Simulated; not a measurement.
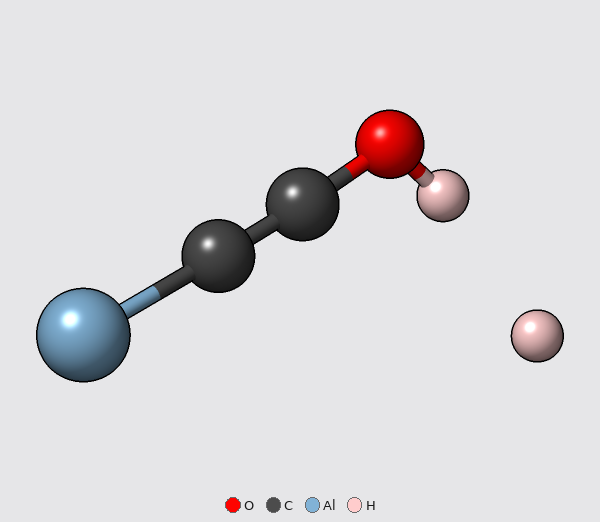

State: neutral, doublet. The computed structure is the end point of a PBE0-D4/def2-TZVP optimisation. No frequency run is at hand to confirm it as a minimum. Level of theory: UKS PBE0-D4/def2-TZVPP.

Predict the main results.

The species is C2H2AlO.
- HOMO energy (Kohn–Sham orbital): −6.03 eV
- ⟨S²⟩ of the determinant: 0.750

Time and hardware: the PBE0-D4/def2-TZVPP run behind this (6 atoms in its input) needed 5.5 s (wall time) on 2 threads of Arm Neoverse V2. The host was shared, and the program was a development build.
